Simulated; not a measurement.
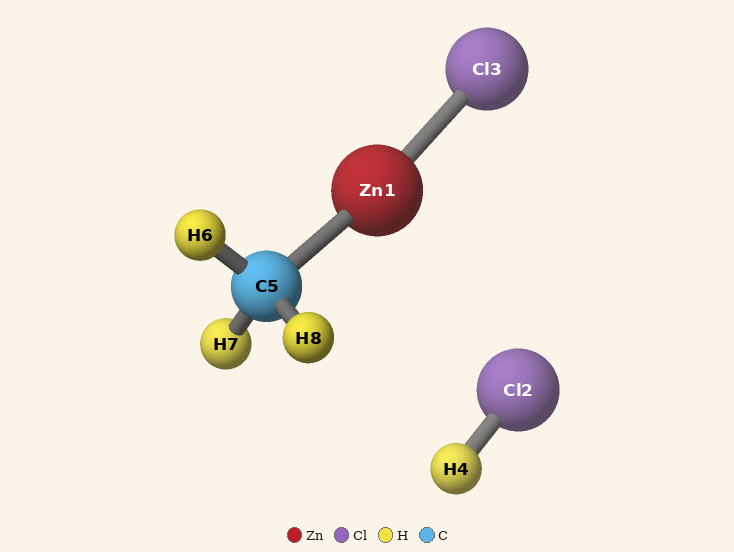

Atoms carry their numbers in the input. The computed structure is the end point of a PBE0-D4/def2-TZVP optimisation.

What are the angles Cl3–Zn1–C5, Zn1–C5–H6, Zn1–C5–H7, H6–C5–H7, H7–C5–H8?

```json
{"angle": "Cl3–Zn1–C5", "degrees": "173.3"}
{"angle": "Zn1–C5–H6", "degrees": "111.1"}
{"angle": "Zn1–C5–H7", "degrees": "110.2"}
{"angle": "H6–C5–H7", "degrees": "108.3"}
{"angle": "H7–C5–H8", "degrees": "108.6"}
```

Time and hardware: the PBE0-D4/def2-TZVP run behind this (8 atoms in its input) took 2.6 min on 8 threads of Intel Xeon at 2.5 GHz. The host was shared with other jobs. The program was a development build.
